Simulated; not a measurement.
**Al3Ru2: one candidate of a structure search**

The task: take a trial cell of Al3Ru2 to zero force and stress.

Program: an electronic-structure code. Level of theory: DFT PBE, scalar-relativistic, plane waves, PAW. These are calculated values, not measurements.

### 1 The system as given

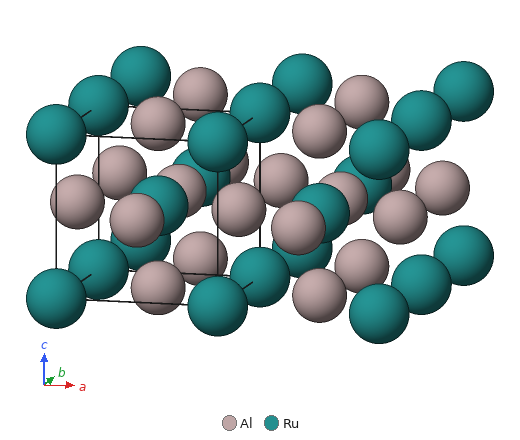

The starting structure, seen slightly off an axis (aluminium light grey, ruthenium teal). 2×2×1 cells are drawn. Atoms on the faces are drawn again on the opposite ones.

Structure file:

```xyz
5
Lattice="4.3357 0.0000 0.0000 0.0000 4.3357 0.0000 0.0000 0.0000 4.3357" Properties=species:S:1:pos:R:3 pbc="T T T"
Al    0.0000    2.1678    2.1678
Al    2.1678    0.0000    2.1678
Al    2.1678    2.1678    0.0000
Ru    0.0000    0.0000    0.0000
Ru    2.1678    2.1678    2.1678
```

A structure generator made this guess: random cell by space group and Wyckoff sites (Pm-3m, No. 221). Its size is a rough estimate.

### 2 Probe: one point on a coarse mesh

Contents of input.yaml:

```yaml
crystal:
  lattice:
    - [4.33567688, 0.0, 0.0]
    - [0.0, 4.33567688, 0.0]
    - [0.0, 0.0, 4.33567688]
  atoms:
    - { symbol: Al, position: [0.0, 0.5, 0.5] }
    - { symbol: Al, position: [0.5, 0.0, 0.5] }
    - { symbol: Al, position: [0.5, 0.5, 0.0] }
    - { symbol: Ru, position: [0.0, 0.0, 0.0] }
    - { symbol: Ru, position: [0.5, 0.5, 0.5] }
basis:
  ecutwfc: 420
kpoints:
  mp_grid: { grid: [4, 4, 4] }
hamiltonian:
  xc: pbe
scf:
  occupations: { method: gaussian, width: 0.1 }
  lower_state_search: "off"
output:
  forces: true
  stress: true
  eigenvalues: true
```

Started as:

```bash
$ dft run input.yaml --threads 1 --pin off --max-ram 2560MiB --backend cpu --events-out ev --progress --plain --runs-dir out
```

Standard output, cut to the lines that bear on the results:

```text
Warning: RAYON_NUM_THREADS=1 ignored (pool sized by the plan → 1); use --threads N
[...]
Pseudopotentials: kind: paw
Pseudopotential: Al, paw, valence charge 3, recommended cutoff 420 eV (normal), Al.paw
Pseudopotential: Ru, paw, valence charge 16, recommended cutoff 420 eV (normal), Ru.paw
Functional definition: PBE
[...]
Crystal: 5 atoms, lattice volume = 81.502 Å³
Basis set: ecut = 420 eV, 1575 PW (Γ), exchange–correlation on 60×60×60 points (8 copies of the dense FFT grid, shifted against one another)
Bands: 26, of which v1, the nominal top of the filled ones, is band 21 counted from 1 (20 counted from 0)
Symmetry: 48 space group operations
Space group: Pm-3m (ITA 221), of the structure as read, at distance tolerance 4.3e-5 Å
[...]
SCF converged after 7 iterations
Free energy (F): -13366.793658 eV
[...]
E sigma→0 (E₀):  -13366.788009 eV
Entropy (-TS):   -0.011298 eV (-2.260 meV/atom)
Fermi energy:    11.956699 eV
[...]
--- Forces (eV/Å), atoms counted from 1 ---
  atom   1  Al     0.00000000     0.00000000    -0.00000000
  atom   2  Al    -0.00000000     0.00000000     0.00000000
  atom   3  Al    -0.00000000    -0.00000000     0.00000000
  atom   4  Ru    -0.00000000    -0.00000000     0.00000000
  atom   5  Ru     0.00000000    -0.00000000     0.00000000
[...]
--- Stress (GPa, compression-positive) ---
       16.263219       0.000000       0.000000
        0.000000      16.263219       0.000000
        0.000000       0.000000      16.263219
  P = ⅓ Tr σ = 16.2632 GPa (162.632 kbar)
--- Band table (eV; the first three rows and the last of 10) ---
[... band rows left out ...]
[...]
```

It took 1.5 s on 1 thread of Intel Xeon at 2.70GHz, shared host; peak memory 0.33 GiB.

The probe gives pressure 16.3 GPa, largest force 0.00 eV/Å, gap on this mesh none (metal). A guess like this is first relaxed loosely on the coarse mesh.

(Continued in part 2 of 3.)
